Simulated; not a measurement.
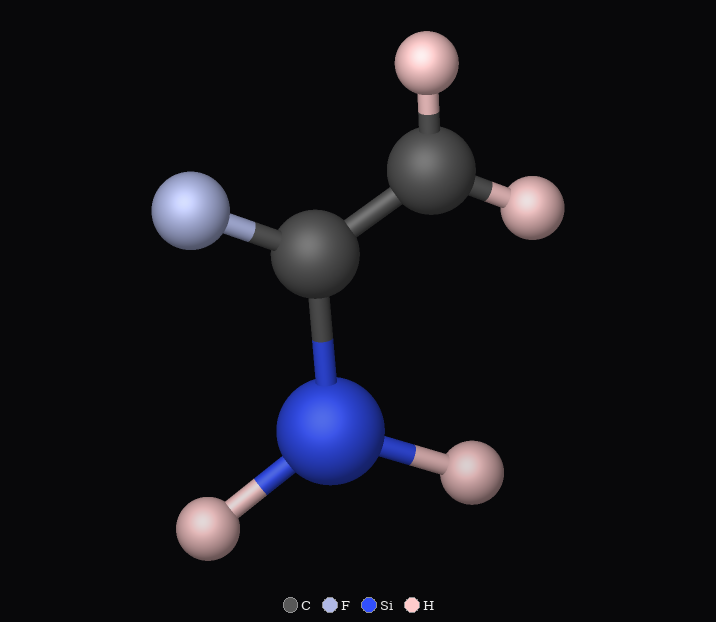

State: charge +1, singlet. Computed geometry: PBE0-D4/def2-TZVP optimisation. No frequency run is at hand to confirm it as a minimum. Properties computed with RKS PBE0-D4/def2-TZVPP.

> Give the LUMO energy (Kohn–Sham orbital) at this level.

−9.27 eV.

> Give the dispersion correction at this level.

−10.3 kJ/mol.

> What is the HOMO energy (Kohn–Sham orbital)?

−13.98 eV.

Time and hardware: the PBE0-D4/def2-TZVPP run behind this (8 atoms in its input) needed 2.9 s on 2 threads of Arm Neoverse V2. The host was shared, and the program was a development build.
